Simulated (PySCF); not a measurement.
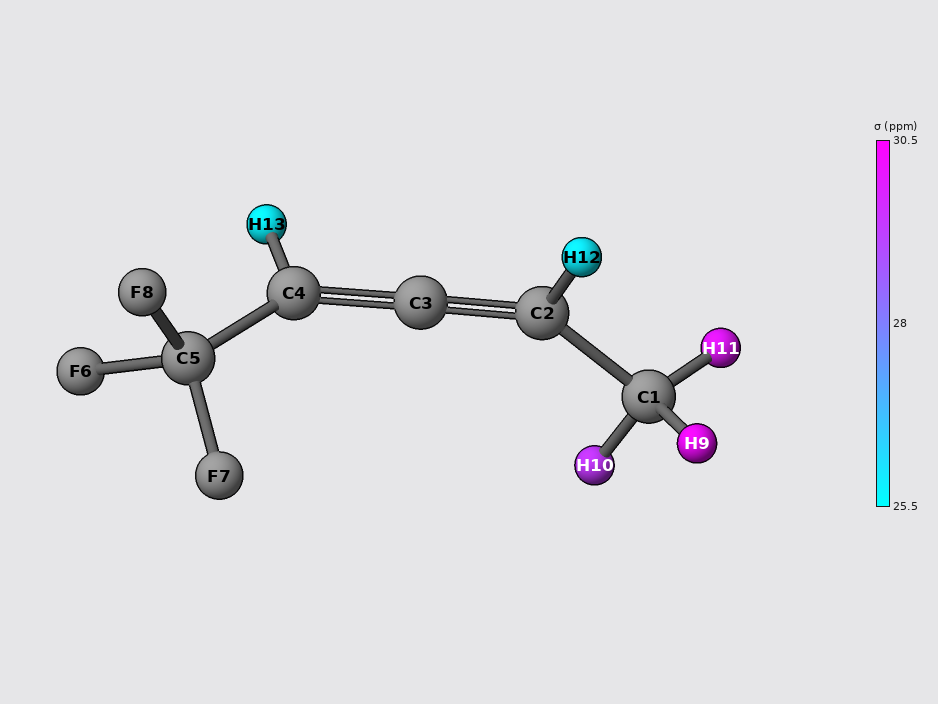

Atoms are coloured by their isotropic NMR shieldings (H only, the others grey). Geometry: a frame of a GFN2-xTB molecular-dynamics simulation, not a minimum. Method: GIAO PBE0/pcSseg-1 NMR shielding, non-relativistic, gas phase (PySCF 2.14.0).

Question: Which H atom is the most shielded (lowest chemical shift)?

Answer: H9 (30.26 ppm).

Question: Which H atom is the least shielded (highest chemical shift)?

Answer: H13 (25.73 ppm).

Question: How wide is the range of H shifts?

Answer: 4.53 ppm.

List the isotropic NMR shieldings of the H atoms.

```
atom  σ (ppm)
  H9    30.26
 H10    29.38
 H11    30.02
 H12    25.80
 H13    25.73
```

The PBE0/pcSseg-1 NMR shielding run behind this (13 atoms in its input) took 7.6 s (wall time) on one thread of AMD EPYC 9R45, with a peak memory of 0.77 GiB. The host was shared, so the time is rough.
